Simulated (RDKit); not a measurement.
# C4H7ClO (2-chloroethyl vinyl ether): MMFF94

Aim: a geometry optimisation of C4H7ClO (2-chloroethyl vinyl ether). The job is set up through a Python script.

The results are computed with RDKit 2026.09.1.

## Step 1: Starting point

The species is C4H7ClO (13 atoms), meant as a singlet with charge 0. As SMILES, `C=COCCCl`. Geometry: relaxed at GFN2-xTB. This is a higher conformer, about 11 kJ/mol above the lowest found by a separate search. The run starts from this shape.

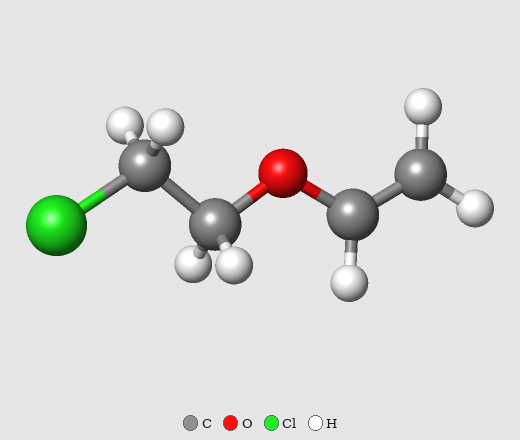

Viewed from a chosen angle; carbon grey, oxygen red, chlorine green, hydrogen white.

## Step 2: A structure relaxation at MMFF94

mol.xyz

```xyz
13

C     -1.579460    -1.939700     0.979330
C     -0.770630    -1.318790     0.138300
O     -0.272480    -0.076440     0.397490
C      0.583220     0.461300    -0.585430
C      1.012280     1.837270    -0.098410
Cl     2.104990     2.581580    -1.282660
H     -1.960910    -2.916570     0.754600
H     -1.875250    -1.482240     1.905410
H     -0.461650    -1.765170    -0.800990
H      0.061250     0.549580    -1.549030
H      1.465610    -0.179630    -0.725000
H      1.545520     1.759090     0.848610
H      0.147500     2.489740     0.017770
```

ff.py

```python
# MMFF94 minimise with RDKit
import json
import numpy as np
from rdkit import Chem
from rdkit.Chem import AllChem
from rdkit.Chem import rdDetermineBonds

molecule = Chem.MolFromXYZFile("mol.xyz")
rdDetermineBonds.DetermineBonds(molecule, charge=0)
print("perceived SMILES:", Chem.MolToSmiles(Chem.RemoveHs(molecule)))
symbols = [a.GetSymbol() for a in molecule.GetAtoms()]
start = molecule.GetConformer().GetPositions().copy()

props = AllChem.MMFFGetMoleculeProperties(molecule, mmffVariant="MMFF94")
ff = AllChem.MMFFGetMoleculeForceField(molecule, props)
e0 = ff.CalcEnergy()
print(f"start   E = {e0:.5f} kcal/mol")
path, flag, n = [], 1, 0
while flag and n < 2000:
    flag = ff.Minimize(maxIts=20, forceTol=0.0001)
    n += 20
    path.append((n, ff.CalcEnergy(), molecule.GetConformer().GetPositions().tolist()))
    print(f"{n:5d}   E = {path[-1][1]:.5f} kcal/mol")
print("converged" if flag == 0 else "iteration limit reached")
final = molecule.GetConformer().GetPositions()
for a, p in zip(symbols, final):
    print(f"{a:<2} {p[0]:11.5f} {p[1]:11.5f} {p[2]:11.5f}")
print(f"energy gained {e0 - path[-1][1]:.4f} kcal/mol")
json.dump(dict(symbols=symbols, start=start.tolist(), start_energy=e0, energy=path[-1][1], final=final.tolist(), path=path, success=flag == 0), open("results.json", "w"))
```

Started as:

```
python ff.py
```

The log of the run:

```text
perceived SMILES: C=COCCCl
start   E = 17.56308 kcal/mol
   20   E = 16.78285 kcal/mol
   40   E = 16.77298 kcal/mol
   60   E = 16.77290 kcal/mol
   80   E = 16.77290 kcal/mol
  100   E = 16.77290 kcal/mol
  120   E = 16.77290 kcal/mol
  140   E = 16.77289 kcal/mol
  160   E = 16.77289 kcal/mol
  180   E = 16.77288 kcal/mol
  200   E = 16.77288 kcal/mol
  220   E = 16.77287 kcal/mol
  240   E = 16.77287 kcal/mol
  260   E = 16.77286 kcal/mol
  280   E = 16.77285 kcal/mol
  300   E = 16.77283 kcal/mol
  320   E = 16.77281 kcal/mol
  340   E = 16.77279 kcal/mol
  360   E = 16.77278 kcal/mol
  380   E = 16.77276 kcal/mol
  400   E = 16.77274 kcal/mol
  420   E = 16.77271 kcal/mol
  440   E = 16.77268 kcal/mol
  460   E = 16.77262 kcal/mol
  480   E = 16.77258 kcal/mol
  500   E = 16.77254 kcal/mol
  520   E = 16.77249 kcal/mol
  540   E = 16.77242 kcal/mol
  560   E = 16.77237 kcal/mol
  580   E = 16.77232 kcal/mol
  600   E = 16.77222 kcal/mol
  620   E = 16.77207 kcal/mol
  640   E = 16.77166 kcal/mol
  660   E = 16.77149 kcal/mol
  680   E = 16.77130 kcal/mol
  700   E = 16.77119 kcal/mol
  720   E = 16.77106 kcal/mol
  740   E = 16.77095 kcal/mol
  760   E = 16.77089 kcal/mol
  780   E = 16.77076 kcal/mol
  800   E = 16.77069 kcal/mol
  820   E = 16.77060 kcal/mol
  840   E = 16.77056 kcal/mol
  860   E = 16.77050 kcal/mol
  880   E = 16.77046 kcal/mol
  900   E = 16.77038 kcal/mol
  920   E = 16.77028 kcal/mol
  940   E = 16.77027 kcal/mol
  960   E = 16.77026 kcal/mol
  980   E = 16.77025 kcal/mol
 1000   E = 16.77023 kcal/mol
 1020   E = 16.77023 kcal/mol
 1040   E = 16.77022 kcal/mol
 1060   E = 16.77021 kcal/mol
 1080   E = 16.77021 kcal/mol
 1100   E = 16.77021 kcal/mol
 1120   E = 16.77021 kcal/mol
 1140   E = 16.77021 kcal/mol
 1160   E = 16.77021 kcal/mol
converged
C     -1.53894    -1.97926     0.98691
C     -0.82280    -1.27813     0.10765
O     -0.37874    -0.01760     0.39405
C      0.56675     0.46667    -0.56713
C      1.02824     1.84658    -0.12484
Cl     2.20578     2.52108    -1.27163
H     -1.89386    -2.97602     0.75051
H     -1.78404    -1.56660     1.95990
H     -0.57027    -1.66269    -0.87202
H      0.08930     0.52637    -1.55338
H      1.42237    -0.21857    -0.62044
H      1.49534     1.80210     0.86431
H      0.18084     2.53610    -0.05390
energy gained 0.7929 kcal/mol
```

It took 0.2 s on 1 thread of Arm Neoverse V2, shared host.

Step by step:

```csv
step,energy from the first frame kept (eV)
20,0.0000
80,-0.0004
140,-0.0004
200,-0.0004
260,-0.0004
320,-0.0004
380,-0.0004
440,-0.0004
500,-0.0004
560,-0.0005
620,-0.0005
680,-0.0005
740,-0.0005
800,-0.0005
860,-0.0005
920,-0.0005
980,-0.0005
1040,-0.0005
1100,-0.0005
1160,-0.0005
```

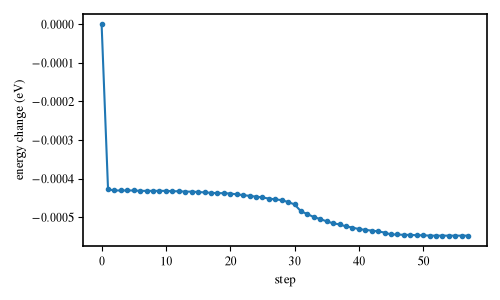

Energy along the run.

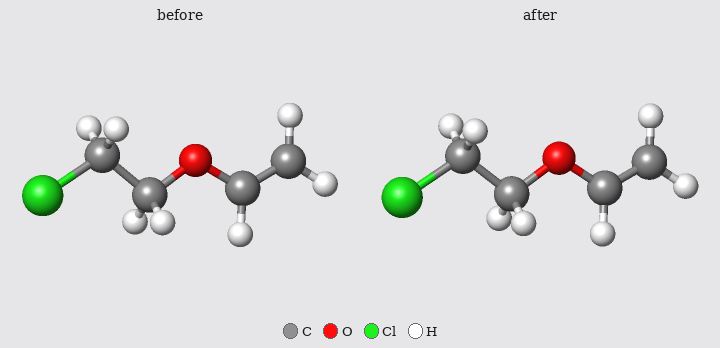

Before and after, at one scale.

After the run. Bond lengths: C1–C2 1.333 Å, C2–O3 1.367 Å, O3–C4 1.433 Å, C4–C5 1.521 Å, C5–Cl6 1.777 Å, C1–H7 1.084 Å, C1–H8 1.085 Å, C2–H9 1.082 Å, C4–H10 1.097 Å, C4–H11 1.097 Å, C5–H12 1.095 Å, C5–H13 1.095 Å. Some angles: C1–C2–O3 121.4°, C2–O3–C4 112.7°, O3–C4–C5 108.2°, C4–C5–Cl6 111.0°, C1–C2–H9 122.4°, O3–C2–H9 116.2°, C2–C1–H7 121.0°, C2–C1–H8 120.8°, O3–C4–H10 109.5°, O3–C4–H11 109.6°.

## Step 3: What came out

At MMFF94:

| quantity | value |
| --- | --- |
| steric energy (arbitrary zero) | 0.02673 Eh |

At the final geometry: Bond lengths: C1–C2 1.333 Å, C2–O3 1.367 Å, O3–C4 1.433 Å, C4–C5 1.521 Å, C5–Cl6 1.777 Å, C1–H7 1.084 Å, C1–H8 1.085 Å, C2–H9 1.082 Å, C4–H10 1.097 Å, C4–H11 1.097 Å, C5–H12 1.095 Å, C5–H13 1.095 Å. Some angles: C1–C2–O3 121.4°, C2–O3–C4 112.7°, O3–C4–C5 108.2°, C4–C5–Cl6 111.0°, C1–C2–H9 122.4°, O3–C2–H9 116.2°, C2–C1–H7 121.0°, C2–C1–H8 120.8°, O3–C4–H10 109.5°, O3–C4–H11 109.6°. The optimisation took 1160 steps and changed the energy by -0.034 eV.
